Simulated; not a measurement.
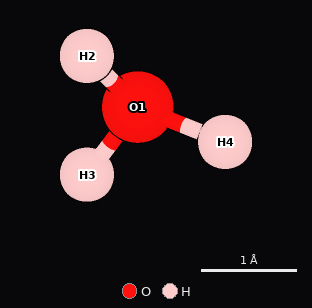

This is the input geometry for a relaxation of H3O (charge +1). A ball-and-stick model, seen from a free direction.

Level of theory: RKS PBE0-D4/def2-TZVP.

Input
```yaml
crystal:
  periodic: [false, false, false]
  atoms:
    - {symbol: O, position_ang: [0.058577, -0.303982, -2.152212]}
    - {symbol: H, position_ang: [0.803067, -0.002287, -2.699999]}
    - {symbol: H, position_ang: [-0.750241, -0.384430, -2.685746]}
    - {symbol: H, position_ang: [-0.083325, 0.305752, -1.258267]}
basis:
  gaussian: {orbitals: def2-TZVP}
total_charge: 1
hamiltonian: {xc: pbe0, dispersion: d4}
relax: {f_tol: 0.005, max_steps: 200}
```

Launched with:
```bash
dft run in.yaml --threads 4 --pin off --events-out ev --progress --plain --max-ram 9574MiB
```

Where does the relaxation end?

Answer. Over 4 geometry steps the energy falls by 5.47 kcal/mol. Largest force component: 3.1 eV/Å at the start, 0.0004 eV/Å at the end. H4 moves most after the best rigid fit: 0.083 Å. Largest moves by element: H 0.083 Å, O 0.033 Å. Some distances before and after: O1–H4 1.091 → 0.978 Å, O1–H2 0.972 → 0.978 Å. Bond angles that change, for instance: H2–O1–H3 110.7° → 113.0°. Cost: 0.9 s on 4 threads of Arm Neoverse V1, on a shared host.

Step by step:

| step | E − E(0), kcal/mol | largest force component, eV/Å |
| --- | --- | --- |
| 0 | 0.00 | 3.0739 |
| 1 | -4.84 | 1.1519 |
| 2 | -5.46 | 0.0521 |
| 3 | -5.47 | 0.0177 |
| 4 | -5.47 | 0.0004 |

The structure at the end:

```xyz
4

O     0.0522   -0.2773   -2.1336
H     0.8175    0.0068   -2.6726
H    -0.7668   -0.3830   -2.6581
H    -0.0748    0.2686   -1.3320
```

The end point in the same view:

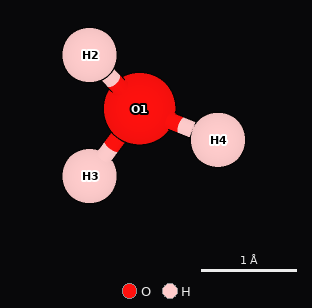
